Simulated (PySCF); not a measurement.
# Geometry relaxation, with input and output: TiNH5O3

The run: geometry relaxation of TiNH5O3. Method and program: PBE0-D3(BJ)/def2-SVP geometry optimisation, gas phase (PySCF 2.14.0).

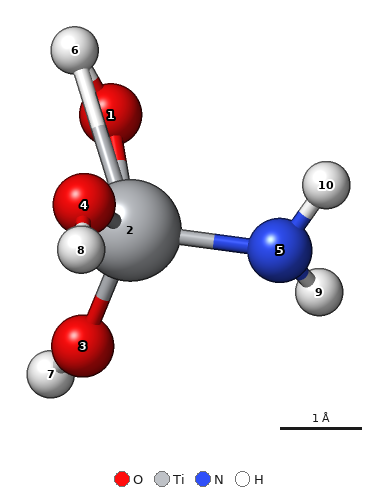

**Figure 1.** The structure as given in the input (ball-and-stick view, seen at a tilt; atoms are numbered from 1 in the order of the input). Sticks mark near contacts.

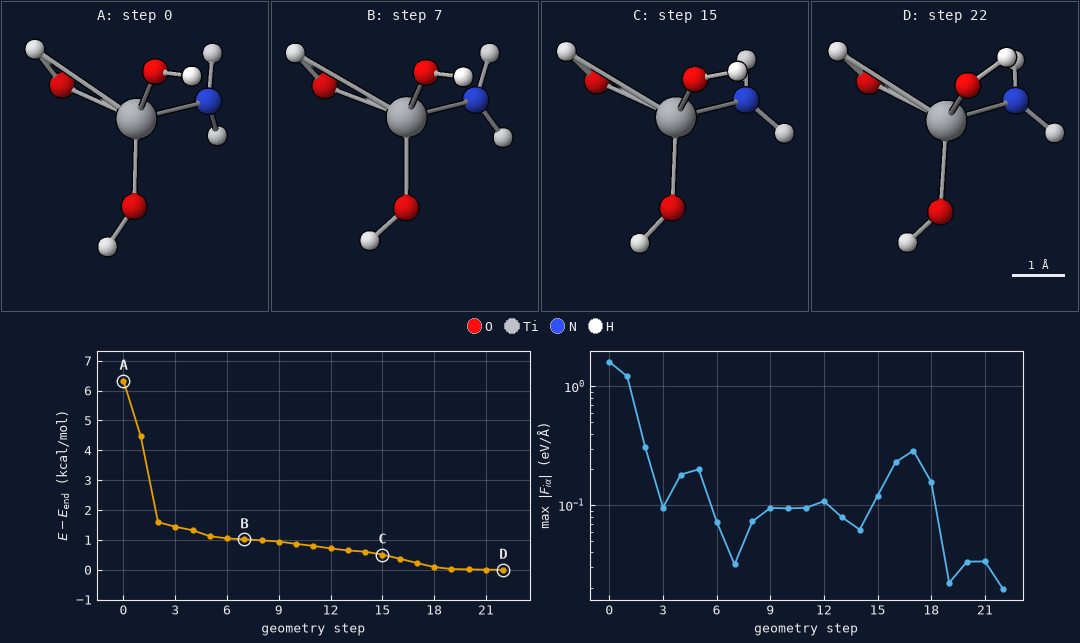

**Figure 2.** Frames of the relaxation (ball-and-stick view, seen at a tilt) above the curves, on which the letters mark them (steps are counted from 0).

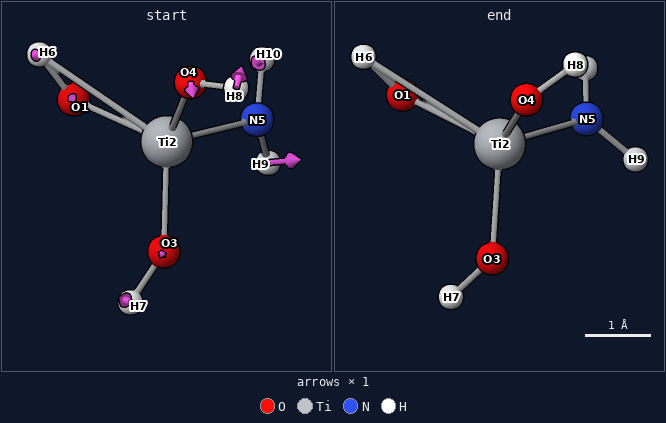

**Figure 3.** Before (left) and after (right) the relaxation, at one scale (ball-and-stick view, seen at a tilt). The pink arrows give the displacements, at true length. After 22 geometry steps the energy has fallen by 6.33 kcal/mol. Largest force component: 1.6 eV/Å at the start, 0.02 eV/Å at the end. H9 moves most after the best rigid fit: 0.71 Å. Largest moves by element: H 0.71 Å, O 0.32 Å, N 0.08 Å, Ti 0.04 Å. Among the contacts that change: Ti2–H6 2.420 → 2.515 Å, Ti2–O3 1.721 → 1.793 Å, O1–Ti2 1.739 → 1.787 Å, N5–H10 1.021 → 1.017 Å. Among the angles that change: Ti2–O3–H7 143.9° → 128.4°, O3–Ti2–O4 116.4° → 108.6°, Ti2–N5–H9 118.3° → 124.6°. (Atoms are counted from 1 in the order of the input.)

The input and output of the run follow.

## Input file
```
{"job": {"xc": "PBE0", "basis": "def2-SVP", "d3": "d3bj", "grid": 2, "kind": "geom"}, "charge": 0, "multiplicity": 1}
O      1.469852    -0.794800    -0.676194
Ti     0.196061     0.210055    -0.050110
O     -0.371248     1.373662    -1.184001
O      0.694554     0.820481     1.500281
N     -1.267482    -0.902112     0.300080
H      2.326925    -0.918737    -0.256874
H     -0.287588     1.679005    -2.089521
H      0.257074     1.410878     2.120069
H     -1.918115    -1.100380    -0.460938
H     -1.100034    -1.778051     0.797208
```

The first line tells a small driver script what to run in PySCF; the rest is the geometry in Å.

Launch command:
```bash
OMP_NUM_THREADS=1 python <driver script> task.json out
```

## Log
```
step   0  E = -1132.25252617  max force = 0.031293
step   1  E = -1132.25549448  max force = 0.023615
step   2  E = -1132.26007142  max force = 0.006019
step   3  E = -1132.26031600  max force = 0.001857
step   4  E = -1132.26050411  max force = 0.003524
step   5  E = -1132.26081923  max force = 0.003895
step   6  E = -1132.26093839  max force = 0.001416
step   7  E = -1132.26099116  max force = 0.000616
step   8  E = -1132.26104107  max force = 0.001422
step   9  E = -1132.26110701  max force = 0.001844
step  10  E = -1132.26123050  max force = 0.001827
step  11  E = -1132.26133898  max force = 0.001847
step  12  E = -1132.26147207  max force = 0.002102
step  13  E = -1132.26158269  max force = 0.001540
step  14  E = -1132.26164603  max force = 0.001211
step  15  E = -1132.26180265  max force = 0.002339
step  16  E = -1132.26202045  max force = 0.004467
step  17  E = -1132.26224913  max force = 0.005596
step  18  E = -1132.26246782  max force = 0.003041
step  19  E = -1132.26257192  max force = 0.000432
step  20  E = -1132.26259056  max force = 0.000651
step  21  E = -1132.26260706  max force = 0.000654
step  22  E = -1132.26261490  max force = 0.000385
optimisation converged
```

## Trajectory as extended XYZ (Å, eV, eV/Å), 10 of the 23 frames kept, from step=0 to step=22
```
10
Properties=species:S:1:pos:R:3:forces:R:3 step=0 energy=-30810.16056
O     1.4699   -0.7948   -0.6762    1.6091  -0.8949  -0.5991
Ti    0.1961    0.2101   -0.0501   -1.0413  -0.9865   0.4672
O    -0.3713    1.3737   -1.1840   -0.6684   1.4494  -1.3805
O     0.6946    0.8205    1.5003    0.4973   0.8184   1.5351
N    -1.2675   -0.9021    0.3001   -0.4551  -0.5337  -0.1299
H     2.3269   -0.9187   -0.2569    0.0373  -0.0863  -0.0952
H    -0.2876    1.6790   -2.0895    0.0137   0.0171   0.0143
H     0.2571    1.4109    2.1201    0.0907  -0.0204   0.0218
H    -1.9181   -1.1004   -0.4609   -0.0323   0.1037   0.1259
H    -1.1000   -1.7780    0.7972   -0.0509   0.1332   0.0406
10
Properties=species:S:1:pos:R:3:forces:R:3 step=2 energy=-30810.36588
O     1.5378   -0.7942   -0.7127   -0.0752   0.0655   0.0517
Ti    0.1751    0.1651   -0.0392    0.2450   0.2167  -0.0959
O    -0.4019    1.3974   -1.1986   -0.0130  -0.1038   0.0902
O     0.7255    0.8410    1.5269   -0.0134  -0.0127  -0.0686
N    -1.3055   -0.9242    0.2916   -0.1310  -0.3095  -0.0850
H     2.4136   -0.9109   -0.3332    0.0024   0.0025  -0.0081
H    -0.1804    1.6000   -2.1111    0.0404  -0.0008   0.0049
H     0.3000    1.4460    2.1399    0.0015  -0.0001  -0.0001
H    -2.0401   -1.0421   -0.4039   -0.0229   0.0782   0.0838
H    -1.2238   -1.7785    0.8406   -0.0339   0.0641   0.0272
10
Properties=species:S:1:pos:R:3:forces:R:3 step=5 energy=-30810.38623
O     1.5737   -0.7585   -0.7431    0.0536  -0.0703  -0.0098
Ti    0.1821    0.1359   -0.0605   -0.1629  -0.1200   0.0845
O    -0.4247    1.3551   -1.2047   -0.0503   0.0777  -0.0802
O     0.7400    0.8438    1.4853    0.0137   0.0441   0.0363
N    -1.2911   -0.9840    0.2835    0.2003   0.0825  -0.0492
H     2.4620   -0.8391   -0.3841   -0.0040   0.0000  -0.0065
H    -0.1421    1.5822   -2.0950    0.0013   0.0052   0.0075
H     0.3104    1.4414    2.1025    0.0038  -0.0082   0.0022
H    -2.1434   -0.9746   -0.2670   -0.0549   0.0294  -0.0104
H    -1.2667   -1.8026    0.8834   -0.0006  -0.0403   0.0254
10
Properties=species:S:1:pos:R:3:forces:R:3 step=7 energy=-30810.39091
O     1.5784   -0.7664   -0.7564   -0.0190  -0.0317   0.0168
Ti    0.1806    0.1229   -0.0729    0.0180   0.0241  -0.0163
O    -0.4515    1.3397   -1.2143    0.0117   0.0002   0.0059
O     0.7466    0.8557    1.4619   -0.0039   0.0175  -0.0177
N    -1.2683   -1.0099    0.2778   -0.0200  -0.0194   0.0250
H     2.4725   -0.8340   -0.4098    0.0011   0.0080   0.0030
H    -0.1441    1.5850   -2.0916   -0.0130   0.0021  -0.0023
H     0.3161    1.4469    2.0842   -0.0001  -0.0096   0.0068
H    -2.1750   -0.9223   -0.1721    0.0057   0.0186   0.0009
H    -1.2550   -1.8179    0.8937    0.0195  -0.0098  -0.0221
10
Properties=species:S:1:pos:R:3:forces:R:3 step=10 energy=-30810.39742
O     1.5490   -0.8402   -0.7392   -0.0046   0.0581   0.0041
Ti    0.1855    0.1258   -0.0934    0.0516  -0.0279  -0.0253
O    -0.4857    1.3343   -1.2288    0.0865  -0.0459   0.0295
O     0.7867    0.9114    1.4034   -0.0030   0.0349  -0.0432
N    -1.2398   -1.0151    0.2924   -0.0940   0.0499   0.0358
H     2.4492   -0.8761   -0.4029    0.0050   0.0076  -0.0031
H    -0.2260    1.5889   -2.1184   -0.0227  -0.0042  -0.0066
H     0.3624    1.4687    2.0597   -0.0072  -0.0214   0.0175
H    -2.1976   -0.8078    0.0225    0.0048  -0.0442   0.0276
H    -1.1834   -1.8903    0.8050   -0.0164  -0.0068  -0.0362
10
Properties=species:S:1:pos:R:3:forces:R:3 step=12 energy=-30810.40399
O     1.5344   -0.8843   -0.7125    0.0320   0.0397  -0.0300
Ti    0.1926    0.1252   -0.0973   -0.0683  -0.1034   0.0646
O    -0.4738    1.3220   -1.2440    0.0457   0.0061  -0.0169
O     0.8191    0.9589    1.3611    0.0054   0.0645  -0.0214
N    -1.2450   -0.9941    0.3270    0.0321   0.1081  -0.0174
H     2.4407   -0.8822   -0.3893   -0.0005  -0.0136  -0.0102
H    -0.2834    1.5597   -2.1548   -0.0038  -0.0139  -0.0046
H     0.4010    1.4721    2.0559   -0.0111  -0.0358   0.0194
H    -2.2139   -0.7416    0.1552   -0.0124  -0.0431   0.0136
H    -1.1713   -1.9361    0.6991   -0.0192  -0.0087   0.0029
10
Properties=species:S:1:pos:R:3:forces:R:3 step=15 energy=-30810.41299
O     1.5342   -0.8813   -0.7035   -0.0451  -0.0236   0.0426
Ti    0.1950    0.1315   -0.0858    0.0654   0.0575  -0.0373
O    -0.4190    1.2902   -1.2954   -0.0624   0.0721   0.0186
O     0.8098    1.0371    1.3348    0.0055   0.0366  -0.0418
N    -1.2606   -0.9433    0.3833   -0.0375  -0.1203   0.0070
H     2.4539   -0.8689   -0.4223    0.0026  -0.0130   0.0014
H    -0.2666    1.4454   -2.2303    0.0245  -0.0338  -0.0071
H     0.3778    1.4046    2.1089   -0.0108  -0.0478   0.0231
H    -2.2374   -0.6974    0.2464    0.0332   0.0357  -0.0219
H    -1.1869   -1.9184    0.6642    0.0247   0.0365   0.0153
10
Properties=species:S:1:pos:R:3:forces:R:3 step=17 energy=-30810.42514
O     1.5124   -0.8629   -0.6639   -0.0926  -0.0144   0.1130
Ti    0.1826    0.1880   -0.0882    0.1485   0.2088  -0.2542
O    -0.3823    1.2756   -1.3955   -0.0367   0.0518   0.1371
O     0.7277    1.1940    1.2953    0.0486  -0.0205  -0.0554
N    -1.2537   -0.8790    0.4274   -0.1513  -0.2878   0.0675
H     2.4443   -0.8885   -0.4314    0.0099   0.0114   0.0181
H    -0.2396    1.2553   -2.3447    0.0201  -0.0443  -0.0130
H     0.4032    1.2284    2.1982   -0.0227  -0.0249   0.0086
H    -2.2402   -0.6474    0.3335    0.0773   0.0361  -0.0222
H    -1.1540   -1.8639    0.6697   -0.0010   0.0839   0.0006
10
Properties=species:S:1:pos:R:3:forces:R:3 step=20 energy=-30810.43443
O     1.5074   -0.8632   -0.6324    0.0243  -0.0067  -0.0212
Ti    0.1804    0.2103   -0.1075   -0.0335  -0.0241   0.0197
O    -0.3986    1.3124   -1.3970    0.0124   0.0126  -0.0060
O     0.7286    1.2002    1.2845    0.0139   0.0120   0.0056
N    -1.2440   -0.8862    0.4060    0.0239   0.0203  -0.0154
H     2.4306   -0.8976   -0.3674   -0.0031   0.0105   0.0099
H    -0.2544    1.2595   -2.3460   -0.0096  -0.0051  -0.0007
H     0.4148    1.1780    2.1921   -0.0069  -0.0080   0.0019
H    -2.2262   -0.6548    0.2881   -0.0110   0.0004  -0.0007
H    -1.1382   -1.8590    0.6799   -0.0104  -0.0119   0.0069
10
Properties=species:S:1:pos:R:3:forces:R:3 step=22 energy=-30810.43509
O     1.5245   -0.8487   -0.6291   -0.0049  -0.0195  -0.0181
Ti    0.1821    0.2086   -0.1075   -0.0097   0.0087   0.0198
O    -0.3916    1.3183   -1.3931    0.0103   0.0003  -0.0079
O     0.7249    1.1888    1.2941   -0.0065   0.0019   0.0083
N    -1.2490   -0.8868    0.3911    0.0151  -0.0110  -0.0097
H     2.4421   -0.8700   -0.3441    0.0026   0.0082   0.0065
H    -0.2538    1.2549   -2.3425   -0.0059   0.0017   0.0011
H     0.4045    1.1457    2.1989   -0.0038   0.0015   0.0005
H    -2.2287   -0.6542    0.2538    0.0009   0.0077  -0.0005
H    -1.1545   -1.8572    0.6788    0.0019   0.0005   0.0001
```

## Results in brief

| quantity | value |
| --- | --- |
| outcome | converged |
| total energy | −1132.262615 hartree |
| dipole moment | 1.58 D |
| point group | C1 |
| hardware | 1 CPU thread, shared host |
| wall time | 4.2 min |
| peak memory | 0.58 GiB |

Hardware: one thread of Arm Neoverse N1. The machine was shared with other jobs.
